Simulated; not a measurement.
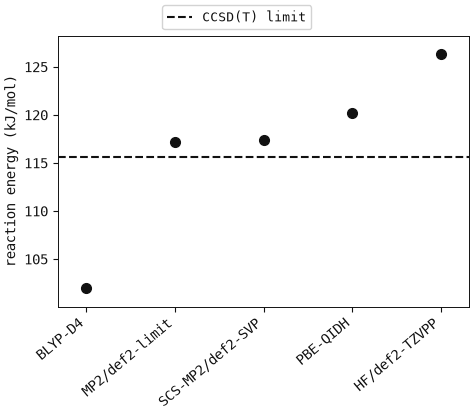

Electronic reaction energy of Si₃H₆O (O1[SiH2][SiH2][SiH2]1) → Si₃H₆O ([SiH3][SiH]1O[SiH2]1) (SMILES in brackets) at several levels (functionals in def2-TZVPP unless a basis is named), isolated molecules at PBE0-D4 triple-zeta geometries, minima by their frequencies, no zero-point or thermal terms. The line is frozen-core CCSD(T) at the basis limit (MP2 extrapolated from triple and quadruple zeta, plus CCSD(T) less MP2 in a smaller set). PBE-QIDH holds a correlation term that converges slowly with the basis, so part of the distance to the limit is basis error. No dispersion term is added to PBE-QIDH. The distance of SCS-MP2/def2-SVP to the limit includes basis error.

Which level comes closest to the line (CCSD(T) limit), and which misses most?

Closest MP2/def2-limit (117.2 kJ/mol), against 115.6 kJ/mol; farthest BLYP-D4 (102.0 kJ/mol).

Give the values.

```
           level  kJ/mol  less CCSD(T) limit
         BLYP-D4   102.0               −13.7
  MP2/def2-limit   117.2                 1.6
SCS-MP2/def2-SVP   117.4                 1.8
        PBE-QIDH   120.2                 4.6
   HF/def2-TZVPP   126.3                10.7
   CCSD(T) limit   115.6                 0.0
```
